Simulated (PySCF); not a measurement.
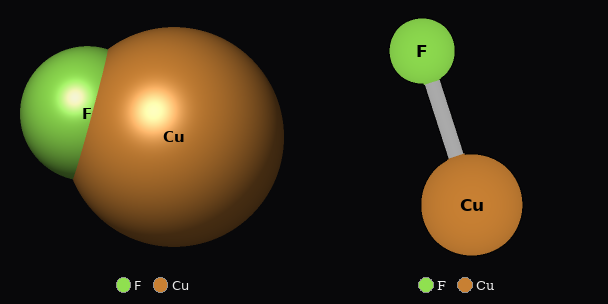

The same structure drawn twice, from different directions.

Charge 0, singlet. The computed structure is the end point of a PBE0-D3(BJ)/def2-SVP optimisation. No frequency run is at hand to confirm it as a minimum.

Description:

It has 2 atoms: 1 copper and 1 fluorine (CuF). As SMILES it reads `[F][Cu]`. This geometry has C∞v symmetry.

Timing: the PBE0-D3(BJ)/def2-SVP geometry optimisation behind this (2 atoms in its input) took 2.1 s (wall time) on one thread of Arm Neoverse V2, with a peak memory of 0.25 GiB. The host was shared with other jobs.
